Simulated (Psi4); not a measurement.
CF3 (charge +1): excited-state calculation

CF3, charge +1, computed with TDDFT (B3LYP)/6-311+G**, RKS (Psi4 1.11).

The geometry comes from this level: PBE0-D4/def2-TZVP.

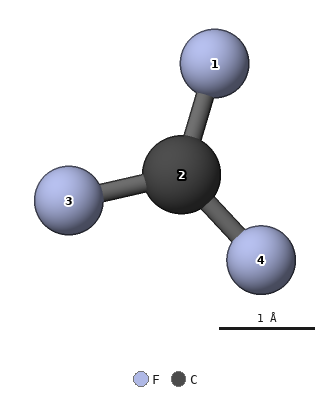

*The structure as given in the input (ball-and-stick view, seen on its broad side; atoms are numbered from 1 in the order of the input).*

Bond lengths as drawn: C–F 1.23 Å.

## Input file (job.py)
```python
import psi4

psi4.set_memory(1600000000)
psi4.set_num_threads(1)
psi4.set_output_file('psi4.out', False)

m = psi4.geometry("""
1 1
F      1.32016267    -0.21656261     1.89993065
C      0.00000000     0.00000000     0.00000000
F     -1.15178807    -1.83945941    -0.83034566
F     -0.16818563     2.05602202    -1.06958499
units au
symmetry c1
""")

psi4.set_options({
    'basis': '6-311+G**',
    'puream': True,
    'scf_type': 'pk',
    'dft_radial_points': 99,
    'dft_spherical_points': 590,
    'save_jk': True,
})

from psi4.driver.procrouting.response.scf_response import tdscf_excitations
result, w = psi4.energy("b3lyp", return_wfn=True)
states = tdscf_excitations(w, states=1, tda=False)
for k, s in enumerate(states, 1):
    print(f"root {k}: {s['EXCITATION ENERGY'] * 27.211386:.4f} eV  f = {s['OSCILLATOR STRENGTH (LEN)']:.4f}  {s['SYMMETRY']}")
print(f'b3lyp energy: {result:.10f} Eh')
for k, v in sorted(psi4.core.scalar_variables().items()):
    print(f'{k:45s} {v:18.10f}')
```

Command:
```bash
python job.py
```

## Log
```
Psi4 1.11 release

   => Loading Basis Set <=

    Name: 6-311+G**
    Role: ORBITAL
    Keyword: BASIS

         ---------------------------------------------------------
                                   SCF
                              RKS Reference
                        1 Threads,   1525 MiB Core
         ---------------------------------------------------------

  ==> Geometry <==

    Molecular point group: c1
    Full point group: C1

    Geometry (in Bohr), charge = 1, multiplicity = 1:

       Center              X                  Y                   Z               Mass
    ------------   -----------------  -----------------  -----------------  -----------------
         F            1.320110635543    -0.216562610000     1.899930650000    18.998403162730
         C           -0.000052034457     0.000000000000     0.000000000000    12.000000000000
         F           -1.151840104457    -1.839459410000    -0.830345660000    18.998403162730
         F           -0.168237664457     2.056022020000    -1.069584990000    18.998403162730

  Running in c1 symmetry.

  Rotational constants: A =      0.39125  B =      0.39120  C =      0.19561 [cm^-1]
  Rotational constants: A =  11729.33358  B =  11727.96028  C =   5864.32345 [MHz]
  Nuclear repulsion =  130.092792062565593

  Charge       = 1
  Multiplicity = 1
  Electrons    = 32
  Nalpha       = 16
  Nbeta        = 16

  ==> Algorithm <==

  SCF Algorithm Type is PK.
  DIIS enabled.
  MOM disabled.
  Fractional occupation disabled.
  Guess Type is SAD.
  Energy threshold   = 1.00e-06
  Density threshold  = 1.00e-06
  Integral threshold = 1.00e-12

  ==> Primary Basis <==

  Basis Set: 6-311+G**
    Blend: 6-311+G**
    Number of shells: 40
    Number of basis functions: 88
    Number of Cartesian functions: 92
    Spherical Harmonics?: true
    Max angular momentum: 2

  ==> DFT Potential <==

   => LibXC <=

    Version 7.1.2

   => Composite Functional: B3LYP <=

    B3LYP Hyb-GGA Exchange-Correlation Functional

    Deriv               =              1
    GGA                 =           TRUE
    Meta                =          FALSE

    Exchange Hybrid     =           TRUE
    MP2 Hybrid          =          FALSE

   => Exchange Functionals <=

    0.0800   Slater exchange
    0.7200         Becke 88

   => Exact (HF) Exchange <=

    0.2000               HF

   => Correlation Functionals <=

    0.1900   Vosko, Wilk & Nusair (VWN5_RPA)
    0.8100   Lee, Yang & Parr

   => LibXC Density Thresholds  <==

    XC_HYB_GGA_XC_B3LYP:  1.00E-15

   => Molecular Quadrature <=

    Radial Scheme          =       TREUTLER
    Pruning Scheme         =           NONE
    Nuclear Scheme         =       TREUTLER

    Blocking Scheme        =         OCTREE
    BS radius alpha        =              1
    Pruning alpha          =              1
    Radial Points          =             99
    Spherical Points       =            590
    Total Points           =         228422
    Total Blocks           =           1720
    Max Points             =            256
    Max Functions          =             88
    Weights Tolerance      =       1.00E-15

  ==> Integral Setup <==

  Using in-core PK algorithm.
   Calculation information:
      Number of atoms:                   4
      Number of AO shells:              40
      Number of primitives:             76
      Number of atomic orbitals:        92
      Number of basis functions:        88

      Integral cutoff                 1.00e-12
      Number of threads:                 1

  Performing in-core PK
  Using 15338972 doubles for integral storage.
  We computed 312444 shell quartets total.
  Whereas there are 336610 unique shell quartets.

  ==> DiskJK: Disk-Based J/K Matrices <==

    J tasked:                  Yes
    K tasked:                  Yes
    wK tasked:                  No
    Memory [MiB]:              651
    Schwarz Cutoff:          1E-12

  Cached 100.0% of DFT collocation blocks in 0.482 [GiB].

  Minimum eigenvalue in the overlap matrix is 2.3093280869E-03.
  Reciprocal condition number of the overlap matrix is 3.4516949430E-04.
    Using symmetric orthogonalization.

  ==> Pre-Iterations <==

  SCF Guess: Superposition of Atomic Densities via on-the-fly atomic UHF (no occupation information).

   -------------------------
    Irrep   Nso     Nmo
   -------------------------
     A         88      88
   -------------------------
    Total      88      88
   -------------------------

  ==> Iterations <==

                        Total Energy        Delta E     RMS |[F,P]|

   @RKS iter SAD:  -337.78870834380331   -3.37789e+02   0.00000e+00
   @RKS iter   1:  -337.26634425261301    5.22364e-01   5.19249e-03 ADIIS/DIIS
   @RKS iter   2:  -337.17098885250039    9.53554e-02   8.38382e-03 ADIIS/DIIS
   @RKS iter   3:  -337.32748130574578   -1.56492e-01   1.17460e-04 ADIIS/DIIS
   @RKS iter   4:  -337.32750535390630   -2.40482e-05   5.47281e-05 DIIS
   @RKS iter   5:  -337.32751134527081   -5.99136e-06   7.68717e-06 DIIS
   @RKS iter   6:  -337.32751151687796   -1.71607e-07   8.95094e-07 DIIS
  Energy and wave function converged.

  ==> Post-Iterations <==

   Electrons on quadrature grid:
      Ntotal   =   31.9999999531 ; deviation = -4.692e-08

    Orbital Energies [Eh]
    ---------------------

    Doubly Occupied:

       1A    -25.116083     2A    -25.116076     3A    -25.116059
       4A    -10.852269     5A     -1.752987     6A     -1.662110
       7A     -1.662105     8A     -1.065534     9A     -1.001326
      10A     -1.001321    11A     -0.963752    12A     -0.847039
      13A     -0.847031    14A     -0.830944    15A     -0.830941
      16A     -0.791459

    Virtual:

      17A     -0.404112    18A     -0.261048    19A     -0.131784
      20A     -0.128422    21A     -0.128418    22A     -0.104907
      23A     -0.030717    24A     -0.030708    25A      0.012030
      26A      0.016244    27A      0.016247    28A      0.026747
      29A      0.026767    30A      0.078018    31A      0.095453
      32A      0.112430    33A      0.127746    34A      0.127747
      35A      0.153745    36A      0.153753    37A      0.288481
      38A      0.444953    39A      0.444960    40A      0.470869
      41A      0.856214    42A      0.856227    43A      0.888876
      44A      1.037104    45A      1.037110    46A      1.048966
      47A      1.048976    48A      1.055659    49A      1.080268
      50A      1.080291    51A      1.099134    52A      1.330495
      53A      1.417767    54A      1.417787    55A      1.529523
      56A      1.529570    57A      1.533843    58A      2.198806
      59A      2.795876    60A      2.795896    61A      3.313885
      62A      3.353955    63A      3.353956    64A      3.356283
      65A      3.370917    66A      3.370924    67A      3.419647
      68A      3.631560    69A      3.762190    70A      3.762217
      71A      3.995726    72A      3.995824    73A      4.048221
      74A      4.554960    75A      4.554985    76A      5.855735
      77A      5.855742    78A      5.896818    79A      5.946806
      80A      5.971075    81A      5.971094    82A      5.988097
      83A      6.607392    84A      6.607440    85A     23.275303
      86A     66.304699    87A     66.352046    88A     66.352061

    Final Occupation by Irrep:
              A
    DOCC [    16 ]
    NA   [    16 ]
    NB   [    16 ]

  @RKS Final Energy:  -337.32751151687796

   => Energetics <=

    Nuclear Repulsion Energy =            130.0927920625655929
    One-Electron Energy =                -714.7826965264813452
    Two-Electron Energy =                 276.8405405810005959
    DFT Exchange-Correlation Energy =     -29.4781476339627311
    Empirical Dispersion Energy =           0.0000000000000000
    VV10 Nonlocal Energy =                  0.0000000000000000
    Total Energy =                       -337.3275115168779621

Computation Completed

Properties will be evaluated at   0.000000,   0.000000,   0.000000 [a0]

Properties computed using the SCF density matrix

 Multipole Moments:

 ------------------------------------------------------------------------------------
     Multipole            Electronic (a.u.)      Nuclear  (a.u.)        Total (a.u.)
 ------------------------------------------------------------------------------------

 L = 1.  Multiply by 2.5417464519 to convert [e a0] to [Debye]
 Dipole X            :         -0.0000224           -0.0000164           -0.0000388
 Dipole Y            :          0.0000272            0.0000000            0.0000272
 Dipole Z            :          0.0000070            0.0000000            0.0000070
 Magnitude           :                                                    0.0000479

 ------------------------------------------------------------------------------------

	total time  =          7 seconds =       0.12 minutes

******************************************************************************************
**********                               WARNING                                **********
**********       The names of excited state variables changed between 1.5       **********
**********     and 1.6. For a quick solution, remove the symmetry specifier     **********
**********   from the variable name. For full details, see 'Notes on Psivars'   **********
**********                        in the documentation.                         **********
******************************************************************************************

         ---------------------------------------------------------
                         TDSCF excitation energies
         ---------------------------------------------------------

  ==> Options <==

     Residual threshold  : 1.0000e-04
     Initial guess       : denominators
     Reference           : RHF
     Solver type         : RPA (Hamiltonian)

  ==> Requested Excitations <==

      1 singlet states with A symmetry

  ==> Seeking the lowest 1 singlet states with A symmetry

                        Generalized Hamiltonian Solver

  ==> Options <==

    Max number of iterations        = 60
    Eigenvector tolerance           = 1.0000e-04
    Max number of expansion vectors = 200

  => Iterations <=
                              Max[D[value]]     Max[|R|]   # vectors
  HamiltonianSolver iter   1:   3.12990e-01  7.63673e-02      4
  HamiltonianSolver iter   2:   7.17931e-04  1.30511e-02      6
  HamiltonianSolver iter   3:   1.34300e-05  2.35328e-03      8
  HamiltonianSolver iter   4:   5.73021e-07  6.11534e-04     10
  HamiltonianSolver iter   5:   2.34305e-08  1.04167e-04     12
  HamiltonianSolver iter   6:   7.08090e-10  1.81016e-05     14      Converged

******************************************************************************************
**********                               WARNING                                **********
**********  Length-gauge rotatory strengths are **NOT** gauge-origin invariant  **********
******************************************************************************************

                                    Excitation Energy         Total Energy        Oscillator Strength             Rotatory Strength
     #   Sym: GS->ES (Trans)        au              eV              au          au (length)    au (velocity)    au (length)    au (velocity)
    ---- -------------------- --------------- --------------- --------------- --------------- --------------- --------------- ---------------
     1        A->A (1 A)       0.31226         8.49698        -337.01525       0.0000          0.0000          0.0000         -0.0000

Contributing excitations and de-excitations
Only contributions with abs(coeff) > 1.00e-01 will be printed:

Excited State    1 (1 A):   0.31226 au   145.92 nm f = 0.0000
  Sums of squares: Xssq =  1.000183e+00; Yssq =  1.833910e-04; Xssq - Yssq =  1.000000e+00
     16a  ->  17a     0.999823 (99.965%)

******************************************************************************************
**********                               WARNING                                **********
**********       The names of excited state variables changed between 1.5       **********
**********     and 1.6. For a quick solution, remove the symmetry specifier     **********
**********   from the variable name. For full details, see 'Notes on Psivars'   **********
**********                        in the documentation.                         **********
******************************************************************************************
```

## Standard output
```
root 1: 8.4970 eV  f = 0.0000  A
b3lyp energy: -337.3275115169 Eh
CURRENT ENERGY                                   -337.3275115169
CURRENT REFERENCE ENERGY                         -337.3275115169
DD SOLVATION ENERGY                                 0.0000000000
DFT FUNCTIONAL TOTAL ENERGY                      -337.3275115169
DFT TOTAL ENERGY                                 -337.3275115169
DFT VV10 ENERGY                                     0.0000000000
DFT XC ENERGY                                     -29.4781476340
GRID ELECTRONS ALPHA                               15.9999999765
GRID ELECTRONS BETA                                15.9999999765
GRID ELECTRONS TOTAL                               31.9999999531
NUCLEAR REPULSION ENERGY                          130.0927920626
ONE-ELECTRON ENERGY                              -714.7826965265
PCM POLARIZATION ENERGY                             0.0000000000
PE ENERGY                                           0.0000000000
SCF ITERATION ENERGY                             -337.3275115169
SCF ITERATIONS                                      6.0000000000
SCF TOTAL ENERGY                                 -337.3275115169
TWO-ELECTRON ENERGY                               276.8405405810
XC GRID RADIAL POINTS                              99.0000000000
XC GRID SPHERICAL POINTS                          590.0000000000
XC GRID TOTAL POINTS                           228422.0000000000
```

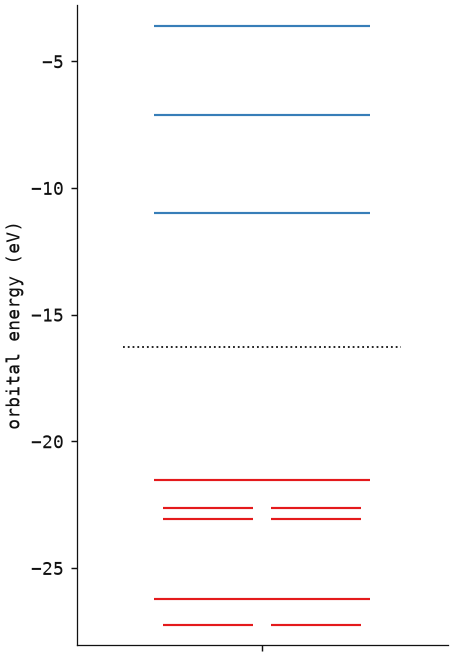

*Orbital energies near the frontier; the dotted line parts filled from empty levels, and levels within 0.02 eV of each other stand side by side.*

Highest filled −21.54 eV, lowest empty −11.00 eV, 10.54 eV apart.

## Summary

| quantity | value |
| --- | --- |
| outcome | converged |
| total energy | −337.327512 hartree |
| basis functions | 88 |
| HOMO | −21.54 eV |
| LUMO | −11.00 eV |
| lowest excitation | 8.50 eV |
| hardware | 1 thread of Intel Xeon @ 2.50GHz (Skylake/Cascade Lake), 16 GiB of memory available, shared host |
| wall time | 19 s |
| peak memory | 0.82 GiB |
